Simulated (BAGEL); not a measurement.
# B3LYP/6-31G(d) (density fitting with qzvpp-jkfit, spherical functions) run of Al2H4Cl2 (SMILES [AlH2-]1[Cl+][AlH2-][Cl+]1)

Aim: the energy change on altering one bond length of Al2H4Cl2 at B3LYP/6-31G* (density fitting with qzvpp-jkfit, spherical functions), from 2 runs. 

The calculation is run with BAGEL 1.2.2.

1 further run of the same task is left out (set aside as unsound or not needed).

## Step 1: The structure to begin with

Al2H4Cl2: 8 atoms, total charge 0, spin state singlet. SMILES: `[AlH2-]1[Cl+][AlH2-][Cl+]1`. The shape is that of a PBE0-D4/def2-TZVP optimisation.

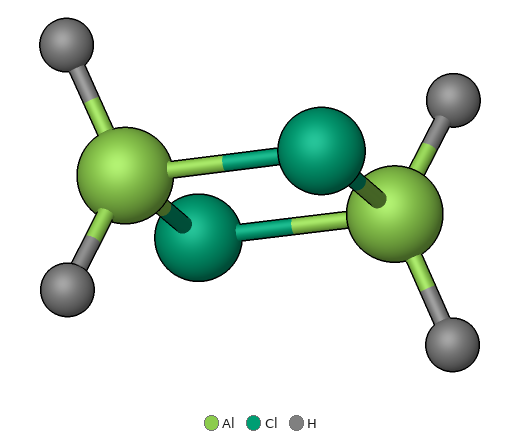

The structure, seen from a chosen angle (aluminium green, chlorine teal, hydrogen grey).

## Step 2: The energy at B3LYP/6-31G(d) (density fitting with qzvpp-jkfit, spherical functions)

Contents of dft.json:

```json
{ "bagel": [

{
  "title": "molecule",
  "basis": "6-31gs.json",
  "df_basis": "qzvpp-jkfit",
  "angstrom": true,
  "geometry": [
    { "atom": "Al", "xyz": [      -0.642700,       1.470000,      -0.183400 ] },
    { "atom": "Cl", "xyz": [       1.320400,       0.665200,       0.704600 ] },
    { "atom": "Al", "xyz": [       0.642800,      -1.470000,       0.183200 ] },
    { "atom": "Cl", "xyz": [      -1.325100,      -0.666000,      -0.694700 ] },
    { "atom": "H", "xyz": [      -0.304000,       2.211100,      -1.528700 ] },
    { "atom": "H", "xyz": [      -1.534500,       1.999500,       0.999000 ] },
    { "atom": "H", "xyz": [       1.532800,      -1.989800,      -1.005000 ] },
    { "atom": "H", "xyz": [       0.310400,      -2.220000,       1.525100 ] }
  ]
},

{ "title": "ks", "xc_func": "b3lyp" },

{ "title": "print", "file": "orbitals.molden", "orbitals": true }

]}
```

The basis set 6-31G* is read from a file made from the Basis Set Exchange's data (not shown).

Started as:

```
$ BAGEL_NUM_THREADS=1 BAGEL dft.json > dft.out
```

Log:

```text
* using 1 threads per process

  ===============================================================
  ===============================================================

  *** Geometry ***

  { "atom" : "Al", "xyz" : [     -1.214527,      2.777897,     -0.346576 ] },
  { "atom" : "Cl", "xyz" : [      2.495194,      1.257046,      1.331501 ] },
  { "atom" : "Al", "xyz" : [      1.214716,     -2.777897,      0.346198 ] },
  { "atom" : "Cl", "xyz" : [     -2.504076,     -1.258558,     -1.312793 ] },
  { "atom" : "H", "xyz" : [     -0.574477,      4.178373,     -2.888824 ] },
  { "atom" : "H", "xyz" : [     -2.899785,      3.778507,      1.887836 ] },
  { "atom" : "H", "xyz" : [      2.896572,     -3.760177,     -1.899175 ] },
  { "atom" : "H", "xyz" : [      0.586571,     -4.195192,      2.882021 ] },

  Number of auxiliary basis functions:      584

  Since a DF basis is specified, we compute 2- and 3-index integrals:
    o Being stored without compression. Storage requirement is 0.030 GB

  Number of basis functions:       80
  Number of electrons      :       64

    * METHOD: MOLECULE                             0.36

  *** Kohn-Sham DFT ***

    * Removing 15487 points whose weight is below 1.00e-10
    * Grid points: 103761

  === Nuclear Repulsion ===
   325.4002577523

       - DIIS with orbital gradients will be used.

  === KS iteration (b3lyp / 6-31gs.json) ===
      0      -1382.19085809          0.10816328           0.54
      1      -1375.63676185          0.07705948           0.57
      2      -1384.28236326          0.08689981           0.45
      3      -1402.76850734          0.07391932           0.47
      4      -1404.89621662          0.05904933           0.40
      5      -1405.06807684          0.05951211           0.46
      6      -1403.92360594          0.06901011           0.42
      7      -1401.17338201          0.06689047           0.39
      8      -1407.67911591          0.01080537           0.46
      9      -1407.79578850          0.00234082           0.50
     10      -1407.80050930          0.00049081           0.40
     11      -1407.80076340          0.00011384           0.39
     12      -1407.80077689          0.00001546           0.39
     13      -1407.80077708          0.00000644           0.45
     14      -1407.80077712          0.00000095           0.43
     15      -1407.80077712          0.00000045           0.39
     16      -1407.80077712          0.00000009           0.40
     17      -1407.80077712          0.00000002           0.47
     18      -1407.80077712          0.00000000           0.45
    * SCF iteration converged.

    * Permanent dipole moment:
           (    0.000358,     0.000161,    -0.000390) a.u.

    * METHOD: KS                                   9.05

    * METHOD: PRINT                                0.01

  ===============================================================
```

It took 11 s on 1 thread of Intel Xeon 6975P-C (Granite Rapids), shared host; peak memory 0.45 GiB.

## Step 3: The distorted shape at the same level

Contents of calc.json:

```json
{ "bagel": [

{
  "title": "molecule",
  "basis": "6-31gs.json",
  "df_basis": "qzvpp-jkfit",
  "angstrom": true,
  "geometry": [
    { "atom": "Al", "xyz": [   -0.476499,    1.845003,   -0.854356 ] },
    { "atom": "Cl", "xyz": [    1.486601,    1.040203,    0.033644 ] },
    { "atom": "Al", "xyz": [    0.809001,   -1.094997,   -0.487756 ] },
    { "atom": "Cl", "xyz": [   -1.158899,   -0.290997,   -1.365656 ] },
    { "atom": "H", "xyz": [   -0.137799,    2.586103,   -2.199656 ] },
    { "atom": "H", "xyz": [   -1.368299,    2.374503,    0.328044 ] },
    { "atom": "H", "xyz": [    1.699001,   -1.614797,   -1.675956 ] },
    { "atom": "H", "xyz": [    0.310400,   -2.220000,    1.525100 ] }
  ]
},
{
  "title": "ks",
  "xc_func": "b3lyp"
},
{
  "title": "print",
  "file": "orbitals.molden",
  "orbitals": true
}

]}
```

The basis set 6-31G* is read from a file made from the Basis Set Exchange's data (not shown).

Started as:

```
$ BAGEL_NUM_THREADS=1 BAGEL calc.json > calc.out
```

Log:

```text
* using 1 threads per process

  ===============================================================
  ===============================================================

  *** Geometry ***

  { "atom" : "Al", "xyz" : [     -0.900453,      3.486550,     -1.614499 ] },
  { "atom" : "Cl", "xyz" : [      2.809269,      1.965699,      0.063578 ] },
  { "atom" : "Al", "xyz" : [      1.528790,     -2.069244,     -0.921725 ] },
  { "atom" : "Cl", "xyz" : [     -2.190002,     -0.549905,     -2.580716 ] },
  { "atom" : "H", "xyz" : [     -0.260402,      4.887026,     -4.156747 ] },
  { "atom" : "H", "xyz" : [     -2.585710,      4.487160,      0.619913 ] },
  { "atom" : "H", "xyz" : [      3.210647,     -3.051524,     -3.167098 ] },
  { "atom" : "H", "xyz" : [      0.586571,     -4.195192,      2.882021 ] },

  Number of auxiliary basis functions:      584

  Since a DF basis is specified, we compute 2- and 3-index integrals:
    o Being stored without compression. Storage requirement is 0.030 GB

  Number of basis functions:       80
  Number of electrons      :       64

    * METHOD: MOLECULE                             0.35

  *** Kohn-Sham DFT ***

    * Removing 15082 points whose weight is below 1.00e-10
    * Grid points: 104166

  === Nuclear Repulsion ===
   322.7612678521

       - DIIS with orbital gradients will be used.

  === KS iteration (b3lyp / 6-31gs.json) ===
      0      -1382.31423488          0.10777456           0.65
      1      -1375.80641795          0.07559538           0.52
      2      -1384.52994629          0.08685195           0.55
      3      -1402.27589408          0.07236923           0.63
      4      -1404.65694029          0.05728942           0.44
      5      -1404.97313760          0.05715574           0.44
      6      -1404.22031448          0.06331289           0.47
      7      -1401.19940839          0.07072543           0.45
      8      -1407.65705453          0.00968078           0.49
      9      -1407.71328986          0.00517486           0.47
     10      -1407.73216815          0.00195231           0.45
     11      -1407.73545000          0.00024414           0.49
     12      -1407.73550511          0.00008903           0.45
     13      -1407.73551032          0.00001307           0.45
     14      -1407.73551044          0.00000326           0.46
     15      -1407.73551045          0.00000120           0.49
     16      -1407.73551045          0.00000027           0.44
     17      -1407.73551045          0.00000015           0.42
     18      -1407.73551045          0.00000002           0.43
     19      -1407.73551045          0.00000000           0.43
    * SCF iteration converged.

    * Permanent dipole moment:
           (   -0.082443,    -0.358557,     0.497391) a.u.

    * METHOD: KS                                  10.24

    * METHOD: PRINT                                0.01

  ===============================================================
```

Run time: 12 s. Hardware: 1 thread of Intel Xeon 6975P-C (Granite Rapids), shared host; peak memory 0.45 GiB.

## Step 4: Outcome

At B3LYP/6-31G* (density fitting with qzvpp-jkfit, spherical functions):

| quantity | value |
| --- | --- |
| first shape: total energy | -1407.80078 Eh |
| first shape: dipole moment | 0.00 D |
| first shape: HOMO energy | -8.21 eV |
| first shape: LUMO energy | -1.04 eV |
| first shape: HOMO–LUMO gap | 7.17 eV |
| distorted shape: total energy | -1407.73551 Eh |
| distorted shape: dipole moment | 1.57 D |
| distorted shape: HOMO energy | -7.13 eV |
| distorted shape: LUMO energy | -1.35 eV |
| distorted shape: HOMO–LUMO gap | 5.78 eV |
| energy change with the Al3–H8 bond stretched from 1.573 to 2.359 Å | 1.776 eV |

In words: With the Al3–H8 bond stretched from 1.573 to 2.359 Å the energy rises by 1.78 eV (41 kcal/mol). The first shape isn't relaxed at this level, so the change isn't measured from a minimum.
